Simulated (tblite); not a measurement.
# C₉H₁₁F: geometry, infrared bands and NMR shifts

The runs use tblite 0.8.0 and PySCF 2.14.0, with density-fitted response routines of our own; the level of theory stands in each step. All values are computed, except where a source is named. Atoms count from 0, in the outputs and in this text.

### Step 1. The molecule as given

21 atoms, charge 0, multiplicity 1; geometry from: force field or distance geometry start.

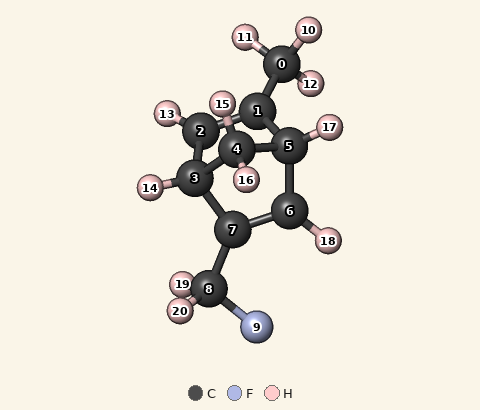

The starting geometry (carbon dark grey, fluorine light blue, hydrogen pink), atoms numbered.

### Step 2. Relaxing the molecule with GFN2-xTB

Job settings and geometry (Å):

```
{"job": {"kind": "relax", "xc": "GFN2-xTB", "basis": "xTB"}, "charge": 0, "multiplicity": 1}
C     -2.588100     0.917700     0.495600
C     -1.343100     0.215600     0.118200
C     -0.698400     0.406400    -1.026700
C      0.493100    -0.463000    -1.016000
C     -0.135300    -1.675200    -0.278300
C     -0.565000    -0.797800     0.897200
C      0.768300    -0.205000     1.193200
C      1.382500     0.058700     0.044700
C      2.684200     0.730100    -0.205700
F      3.266400     1.110800     1.010300
H     -3.345200     0.191000     0.906600
H     -3.095500     1.370900    -0.387600
H     -2.402800     1.703100     1.245900
H     -1.046200     1.088200    -1.796400
H      0.923000    -0.688700    -1.962400
H     -1.022000    -2.020800    -0.791300
H      0.603100    -2.418200     0.010600
H     -1.064700    -1.311500     1.676000
H      1.235100     0.007900     2.168000
H      2.556000     1.698300    -0.747800
H      3.385600     0.098100    -0.777500
```

On the command line:

```
$ OMP_NUM_THREADS=1 python probes_run.py task.json out
```

The driver reads the jobs from task.json and runs them one after another.

**Question.** How long does this first job take on 1 thread of AMD EPYC, shared host?

About 1.7 s.
